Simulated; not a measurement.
## CH2ClSi: molecular dynamics (part 2 of 2)

CH2ClSi, multiplicity 2; UKS PBE0-D4/def2-SVP. It belongs to a series of runs on one base structure; here: dynamics from the start.

Geometry of the input (Å):
```
Si -0.2540  0.5087  -0.3720
C  0.5893  -0.5409  0.6547
Cl 0.9060  -1.9843  1.3826
H  -1.4208  0.0964  -1.1962
H  0.1795  1.9201  -0.4692
```

### The program's output, continued
```
md step   118: t =    59.00 fs  T =   373.9 K  F+E_penalty+E_count = -21449.76792123 eV  E_kin = 0.241683 eV  (35 SCF iters, 3 dispersion substeps)
md step   119: t =    59.50 fs  T =   387.8 K  F+E_penalty+E_count = -21449.75854090 eV  E_kin = 0.250640 eV  (33 SCF iters, 3 dispersion substeps)
md step   120: t =    60.00 fs  T =   363.8 K  F+E_penalty+E_count = -21449.75126267 eV  E_kin = 0.235130 eV  (36 SCF iters, 3 dispersion substeps)
md step   121: t =    60.50 fs  T =   396.5 K  F+E_penalty+E_count = -21449.74549125 eV  E_kin = 0.256261 eV  (35 SCF iters, 3 dispersion substeps)
md step   122: t =    61.00 fs  T =   419.9 K  F+E_penalty+E_count = -21449.74199567 eV  E_kin = 0.271413 eV  (49 SCF iters, 3 dispersion substeps)
md step   123: t =    61.50 fs  T =   459.4 K  F+E_penalty+E_count = -21449.74028474 eV  E_kin = 0.296909 eV  (34 SCF iters, 3 dispersion substeps)
md step   124: t =    62.00 fs  T =   440.4 K  F+E_penalty+E_count = -21449.73831329 eV  E_kin = 0.284660 eV  (34 SCF iters, 3 dispersion substeps)
md step   125: t =    62.50 fs  T =   492.5 K  F+E_penalty+E_count = -21449.73512061 eV  E_kin = 0.318302 eV  (36 SCF iters, 3 dispersion substeps)
md step   126: t =    63.00 fs  T =   457.3 K  F+E_penalty+E_count = -21449.73141798 eV  E_kin = 0.295575 eV  (36 SCF iters, 3 dispersion substeps)
md step   127: t =    63.50 fs  T =   487.7 K  F+E_penalty+E_count = -21449.72591287 eV  E_kin = 0.315217 eV  (36 SCF iters, 3 dispersion substeps)
md step   128: t =    64.00 fs  T =   500.5 K  F+E_penalty+E_count = -21449.72030158 eV  E_kin = 0.323497 eV  (36 SCF iters, 3 dispersion substeps)
md step   129: t =    64.50 fs  T =   535.0 K  F+E_penalty+E_count = -21449.72130425 eV  E_kin = 0.345767 eV  (37 SCF iters, 3 dispersion substeps)
md step   130: t =    65.00 fs  T =   535.4 K  F+E_penalty+E_count = -21449.72819688 eV  E_kin = 0.346039 eV  (37 SCF iters, 3 dispersion substeps)
md step   131: t =    65.50 fs  T =   550.8 K  F+E_penalty+E_count = -21449.73835792 eV  E_kin = 0.355977 eV  (35 SCF iters, 3 dispersion substeps)
md step   132: t =    66.00 fs  T =   558.0 K  F+E_penalty+E_count = -21449.74939401 eV  E_kin = 0.360627 eV  (35 SCF iters, 3 dispersion substeps)
md step   133: t =    66.50 fs  T =   551.9 K  F+E_penalty+E_count = -21449.76038034 eV  E_kin = 0.356685 eV  (37 SCF iters, 3 dispersion substeps)
md step   134: t =    67.00 fs  T =   526.5 K  F+E_penalty+E_count = -21449.76793162 eV  E_kin = 0.340255 eV  (37 SCF iters, 3 dispersion substeps)
md step   135: t =    67.50 fs  T =   509.6 K  F+E_penalty+E_count = -21449.77008348 eV  E_kin = 0.329372 eV  (37 SCF iters, 3 dispersion substeps)
md step   136: t =    68.00 fs  T =   557.8 K  F+E_penalty+E_count = -21449.77002217 eV  E_kin = 0.360486 eV  (37 SCF iters, 3 dispersion substeps)
md step   137: t =    68.50 fs  T =   517.3 K  F+E_penalty+E_count = -21449.76820749 eV  E_kin = 0.334299 eV  (36 SCF iters, 3 dispersion substeps)
md step   138: t =    69.00 fs  T =   547.4 K  F+E_penalty+E_count = -21449.76498085 eV  E_kin = 0.353753 eV  (37 SCF iters, 3 dispersion substeps)
md step   139: t =    69.50 fs  T =   547.3 K  F+E_penalty+E_count = -21449.76150864 eV  E_kin = 0.353705 eV  (34 SCF iters, 3 dispersion substeps)
md step   140: t =    70.00 fs  T =   547.3 K  F+E_penalty+E_count = -21449.75889096 eV  E_kin = 0.353748 eV  (33 SCF iters, 3 dispersion substeps)
md step   141: t =    70.50 fs  T =   576.4 K  F+E_penalty+E_count = -21449.75996400 eV  E_kin = 0.372497 eV  (34 SCF iters, 3 dispersion substeps)
md step   142: t =    71.00 fs  T =   625.5 K  F+E_penalty+E_count = -21449.76666992 eV  E_kin = 0.404240 eV  (35 SCF iters, 3 dispersion substeps)
md step   143: t =    71.50 fs  T =   641.3 K  F+E_penalty+E_count = -21449.77683748 eV  E_kin = 0.414445 eV  (35 SCF iters, 3 dispersion substeps)
md step   144: t =    72.00 fs  T =   701.1 K  F+E_penalty+E_count = -21449.78896476 eV  E_kin = 0.453114 eV  (35 SCF iters, 3 dispersion substeps)
md step   145: t =    72.50 fs  T =   717.3 K  F+E_penalty+E_count = -21449.80302709 eV  E_kin = 0.463594 eV  (35 SCF iters, 3 dispersion substeps)
md step   146: t =    73.00 fs  T =   810.1 K  F+E_penalty+E_count = -21449.81844025 eV  E_kin = 0.523577 eV  (35 SCF iters, 3 dispersion substeps)
md step   147: t =    73.50 fs  T =   775.6 K  F+E_penalty+E_count = -21449.83299117 eV  E_kin = 0.501289 eV  (36 SCF iters, 3 dispersion substeps)
md step   148: t =    74.00 fs  T =   730.8 K  F+E_penalty+E_count = -21449.84539909 eV  E_kin = 0.472286 eV  (37 SCF iters, 3 dispersion substeps)
md step   149: t =    74.50 fs  T =   771.6 K  F+E_penalty+E_count = -21449.85511324 eV  E_kin = 0.498662 eV  (37 SCF iters, 3 dispersion substeps)
these checks for a lower state are left out or cut short: starts, cluster_reference, orbital_swaps, neighbouring_geometries, increment
617 factors; integrals over basis functions are off by at most 3.1e-4 eV
mean field -21449.77098951 eV, -788.2645446875 hartree, gradient 1.5e-5 eV, S^2 0.825564; 0 other end points of the search recorded, 0 dependent functions left out
the calculation of the forces begins
reference -21449.77100923 eV, -788.2645454123 hartree; 20, 19 occupied and 40, 41 virtual orbitals, 617 factors
617 factors; integrals over basis functions are off by at most 3.1e-4 eV
mean field evaluation 1088: about -21436.8528 eV, gradient 4.4e1 eV
mean field -21449.77098951 eV, -788.2645446875 hartree, gradient 1.5e-5 eV, S^2 0.825564; 5 other end points of the search recorded, 0 dependent functions left out
the calculation of the forces begins
reference -21449.77100923 eV, -788.2645454123 hartree; 20, 19 occupied and 40, 41 virtual orbitals, 617 factors
md step   150: t =    75.00 fs  T =   832.5 K  F+E_penalty+E_count = -21449.86188708 eV  E_kin = 0.538068 eV  (61 SCF iters, 3 dispersion substeps)
```

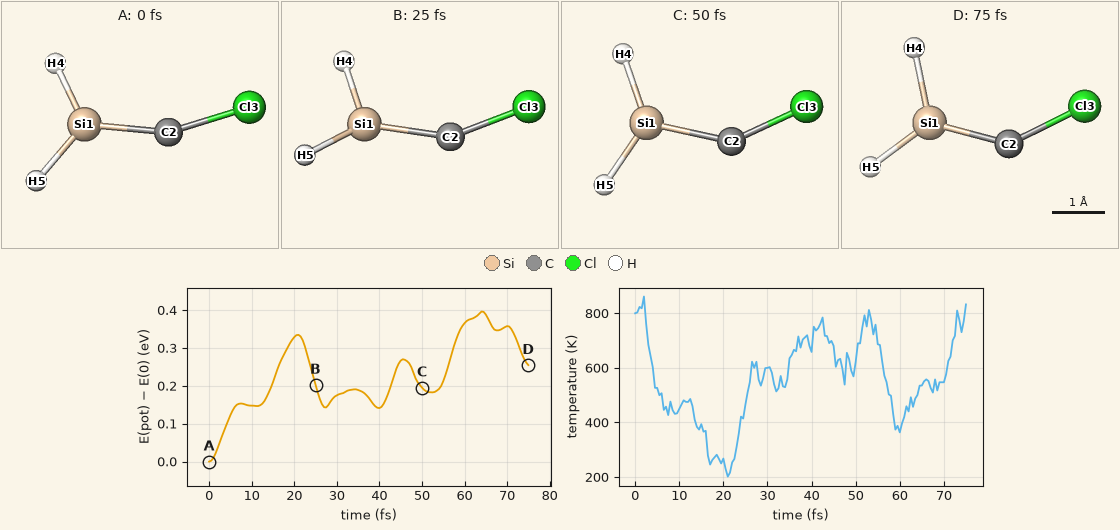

*Frames of the molecular dynamics (ball-and-stick, seen at a tilt) above the curves, on which the letters mark them.*

The trajectory kept here has 151 frames over 75 fs. The temperature starts at 800 K, ranges from 202 to 862 K and averages 622 K over the second half. The potential energy ends 0.255 eV above its first value. After an unweighted best fit of the last frame on the first, the root-mean-square displacement is 0.26 Å.

```
Total energy: -21449.86190681 eV, -788.2678858366 hartree
Atom 0 at     0.047026     0.591034    -0.389473 Å, force    -0.002917    -0.331596    -0.492634 eV/Å
Atom 1 at     0.727212    -0.145784     1.001131 Å, force    -0.687426     0.529737    -0.172230 eV/Å
Atom 2 at     0.820366    -1.723466     1.470851 Å, force     0.516909    -0.588778     0.413133 eV/Å
Atom 3 at     0.172887    -0.183080    -1.658126 Å, force    -0.082631     0.039557    -0.006429 eV/Å
Atom 4 at    -0.491035     1.946077    -0.576469 Å, force     0.256066     0.351080     0.258160 eV/Å
Dipole moment:    -0.154216     0.073602    -0.217082 e Å
```

### Trajectory as extended XYZ (Å, eV, eV/Å), 18 of the 151 frames kept, from step=0 to step=150
```
5
Properties=species:S:1:pos:R:3:forces:R:3 step=0 time_fs=0.0 energy=-21450.11677 temperature=800.0
Si   -0.2540    0.5087   -0.3720   -0.0045  -0.0122   0.0011
C     0.5893   -0.5409    0.6547   -0.0073   0.0075  -0.0019
Cl    0.9060   -1.9843    1.3826    0.0081  -0.0030   0.0034
H    -1.4208    0.0964   -1.1962   -0.0006   0.0076  -0.0034
H     0.1795    1.9201   -0.4692    0.0044   0.0001   0.0008
5
Properties=species:S:1:pos:R:3:forces:R:3 step=9 time_fs=4.5 energy=-21450.00756 temperature=527.0
Si   -0.2051    0.5045   -0.3810   -1.1391   1.3515  -1.6740
C     0.5388   -0.5182    0.6684    1.2372  -1.8228   1.4732
Cl    0.8858   -1.9898    1.3897   -0.2229   0.7946  -0.2621
H    -1.3666   -0.0139   -1.2115    0.3499   0.3502   0.2167
H     0.2627    1.9282   -0.6509   -0.2251  -0.6735   0.2462
5
Properties=species:S:1:pos:R:3:forces:R:3 step=18 time_fs=9.0 energy=-21449.96790 temperature=431.7
Si   -0.1666    0.5047   -0.3929   -1.2262   0.8954  -1.7440
C     0.5217   -0.5109    0.6938    1.4219  -1.7880   1.5443
Cl    0.8666   -1.9853    1.3994   -0.2457   0.7104  -0.1241
H    -1.2906   -0.0810   -1.2050    0.1208   0.3658   0.0375
H     0.3297    1.8573   -0.7882   -0.0709  -0.1836   0.2863
5
Properties=species:S:1:pos:R:3:forces:R:3 step=26 time_fs=13.0 energy=-21449.95676 temperature=460.1
Si   -0.1377    0.5109   -0.4148   -0.5353  -0.4238  -0.4544
C     0.5127   -0.5245    0.7301    0.7402   0.0747   0.1280
Cl    0.8609   -1.9750    1.4085   -0.0977  -0.1283   0.3256
H    -1.1999   -0.1059   -1.2270   -0.3405   0.1030  -0.2759
H     0.3379    1.8078   -0.8980    0.2333   0.3744   0.2767
5
Properties=species:S:1:pos:R:3:forces:R:3 step=35 time_fs=17.5 energy=-21449.83579 temperature=262.7
Si   -0.1181    0.5195   -0.4378    0.1647  -1.0383   0.4414
C     0.5215   -0.5400    0.7752   -0.2250   2.6558  -1.8421
Cl    0.8645   -1.9666    1.4055    0.1837  -1.5254   0.9605
H    -1.1301   -0.0951   -1.3138   -0.3177  -0.0491  -0.1780
H     0.3500    1.8192   -0.9989    0.1943  -0.0429   0.6183
5
Properties=species:S:1:pos:R:3:forces:R:3 step=44 time_fs=22.0 energy=-21449.79640 temperature=254.0
Si   -0.0940    0.5261   -0.4491   -0.4686  -1.6811  -0.0069
C     0.5295   -0.5180    0.8066   -0.2914   2.6293  -2.0370
Cl    0.8700   -1.9642    1.4114    0.0901  -1.3285   0.8343
H    -1.1138   -0.0978   -1.4217    0.4587   0.3169   0.5863
H     0.3883    1.8142   -1.0102    0.2112   0.0634   0.6233
5
Properties=species:S:1:pos:R:3:forces:R:3 step=53 time_fs=26.5 energy=-21449.96491 temperature=622.6
Si   -0.0748    0.5173   -0.4597   -0.2122  -0.9382  -0.0042
C     0.5384   -0.4547    0.8046    0.4393  -0.0585  -0.3854
Cl    0.8738   -1.9664    1.4169   -0.3198   0.4448   0.0829
H    -1.0089   -0.0729   -1.4522   -0.1265  -0.0360   0.0096
H     0.4441    1.8074   -0.8855    0.2192   0.5879   0.2970
5
Properties=species:S:1:pos:R:3:forces:R:3 step=62 time_fs=31.0 energy=-21449.93725 temperature=582.4
Si   -0.0596    0.5098   -0.4659    0.5126   1.3081  -0.2882
C     0.5690   -0.3833    0.8072    0.8918  -2.1810   0.9922
Cl    0.8804   -1.9655    1.4159   -0.4934   1.6243  -0.3931
H    -0.9149   -0.0319   -1.4973   -0.5449  -0.3301  -0.5516
H     0.4809    1.9016   -0.7042   -0.3661  -0.4212   0.2407
5
Properties=species:S:1:pos:R:3:forces:R:3 step=71 time_fs=35.5 energy=-21449.92989 temperature=647.0
Si   -0.0416    0.5144   -0.4701   -0.3419   0.4728  -0.9781
C     0.6204   -0.3371    0.8247    0.6135  -2.5495   0.8911
Cl    0.8853   -1.9545    1.4128   -0.4007   1.8563  -0.4731
H    -0.8613   -0.0280   -1.6404    0.3657   0.1551   0.6101
H     0.4154    1.9217   -0.5400   -0.2367   0.0653  -0.0500
5
Properties=species:S:1:pos:R:3:forces:R:3 step=79 time_fs=39.5 energy=-21449.97445 temperature=681.4
Si   -0.0329    0.5225   -0.4762    0.4444  -0.2184   0.7115
C     0.6788   -0.3271    0.8640   -0.3445  -1.2612  -0.6055
Cl    0.8917   -1.9359    1.4123   -0.1453   1.2274  -0.2520
H    -0.7880   -0.0117   -1.6635    0.2058   0.0047   0.3543
H     0.2754    1.9568   -0.3810   -0.1603   0.2475  -0.2084
5
Properties=species:S:1:pos:R:3:forces:R:3 step=88 time_fs=44.0 energy=-21449.87120 temperature=690.8
Si   -0.0162    0.5320   -0.4749    1.7321   0.8802   3.0716
C     0.7404   -0.3399    0.8917   -1.1910   0.7233  -1.9094
Cl    0.8944   -1.9019    1.4190    0.1849  -0.2151   0.2016
H    -0.6864    0.0006   -1.6141   -0.5551  -0.5669  -0.9411
H     0.1123    2.0399   -0.2432   -0.1709  -0.8215  -0.4227
5
Properties=species:S:1:pos:R:3:forces:R:3 step=97 time_fs=48.5 energy=-21449.89694 temperature=632.3
Si    0.0040    0.5423   -0.4558    1.1174  -0.3306   2.1266
C     0.7618   -0.3461    0.8890   -1.3768   2.0548  -2.1291
Cl    0.8873   -1.8619    1.4250    0.4378  -1.5731   0.6506
H    -0.6166   -0.0670   -1.6325   -0.1743  -0.1688  -0.3013
H    -0.0752    1.9911   -0.1587   -0.0041   0.0177  -0.3468
5
Properties=species:S:1:pos:R:3:forces:R:3 step=106 time_fs=53.0 energy=-21449.93287 temperature=812.2
Si    0.0271    0.5459   -0.4243   -0.1096  -0.4701  -0.2142
C     0.7554   -0.3292    0.8586   -0.7960   1.1644  -0.6758
Cl    0.8735   -1.8374    1.4281    0.5622  -1.3762   0.5770
H    -0.5270   -0.1646   -1.6594    0.2257   0.4132   0.5415
H    -0.3206    1.9437   -0.1345    0.1177   0.2687  -0.2285
5
Properties=species:S:1:pos:R:3:forces:R:3 step=115 time_fs=57.5 energy=-21449.81224 temperature=502.9
Si    0.0460    0.5432   -0.3949   -1.3417   1.5103  -1.8647
C     0.7377   -0.2991    0.8283    0.3808  -0.8256   1.8693
Cl    0.8667   -1.8124    1.4348    0.6070  -0.6939   0.3537
H    -0.3483   -0.2563   -1.5969   -0.0757   0.3459  -0.0594
H    -0.4963    1.9298   -0.1588    0.4296  -0.3367  -0.2989
5
Properties=species:S:1:pos:R:3:forces:R:3 step=124 time_fs=62.0 energy=-21449.73831 temperature=440.4
Si    0.0525    0.5546   -0.3771   -0.8861   0.6609  -1.9730
C     0.7311   -0.2802    0.8553    0.2964  -0.5116   1.9526
Cl    0.8575   -1.7902    1.4474    0.6912  -0.9788   0.4918
H    -0.1979   -0.2737   -1.5740   -0.1856   0.1690  -0.4140
H    -0.5967    1.8438   -0.2191    0.0840   0.6605  -0.0573
5
Properties=species:S:1:pos:R:3:forces:R:3 step=132 time_fs=66.0 energy=-21449.74939 temperature=558.0
Si    0.0522    0.5651   -0.3725   -0.3206  -0.3565  -1.5199
C     0.7356   -0.2552    0.9033   -0.2912   0.7911   0.8284
Cl    0.8479   -1.7636    1.4565    0.7418  -1.6129   0.7417
H    -0.1050   -0.2648   -1.6013   -0.1063   0.2130  -0.1450
H    -0.6251    1.8322   -0.3354   -0.0236   0.9654   0.0947
5
Properties=species:S:1:pos:R:3:forces:R:3 step=141 time_fs=70.5 energy=-21449.75996 temperature=576.4
Si    0.0517    0.5737   -0.3776   -0.8231   0.9060  -1.0798
C     0.7370   -0.2110    0.9502   -0.5901   1.1739   0.1639
Cl    0.8327   -1.7410    1.4644    0.6700  -1.5039   0.7033
H     0.0136   -0.2413   -1.6272   -0.0884   0.1541  -0.0622
H    -0.6374    1.9481   -0.4815    0.8316  -0.7302   0.2748
5
Properties=species:S:1:pos:R:3:forces:R:3 step=150 time_fs=75.0 energy=-21449.86189 temperature=832.5
Si    0.0470    0.5910   -0.3895   -0.0029  -0.3316  -0.4926
C     0.7272   -0.1458    1.0011   -0.6874   0.5297  -0.1722
Cl    0.8204   -1.7235    1.4709    0.5169  -0.5888   0.4131
H     0.1729   -0.1831   -1.6581   -0.0826   0.0396  -0.0064
H    -0.4910    1.9461   -0.5765    0.2561   0.3511   0.2582
```

### Summary

| quantity | value |
| --- | --- |
| outcome | finished |
| mean temperature over the second half | 622 K |
| trajectory | 150 steps, 75 fs |
| ensemble | nvt_langevin |
| temperature in the input | 1000.0 K |
| time step | 0.5 fs |
| potential energy (last step) | −21449.8619 eV |
| mean-field energy (last step) | −21449.7710 eV |
| ⟨S²⟩ (last step) | 0.826 |
| largest force (length of the vector) (last step) | 0.886 eV/Å |
| hardware | 1 thread of Arm Neoverse V1, 24 GiB of memory available, shared host |
| wall time | 6.5 min |
| peak memory | 0.14 GiB |

So short a trajectory is not equilibrated. The logged temperature at the start can lie below the typed one, since it is counted over all degrees of freedom. The mean temperature stays far from the 1000 K of the thermostat over the second half: the run isn't equilibrated.
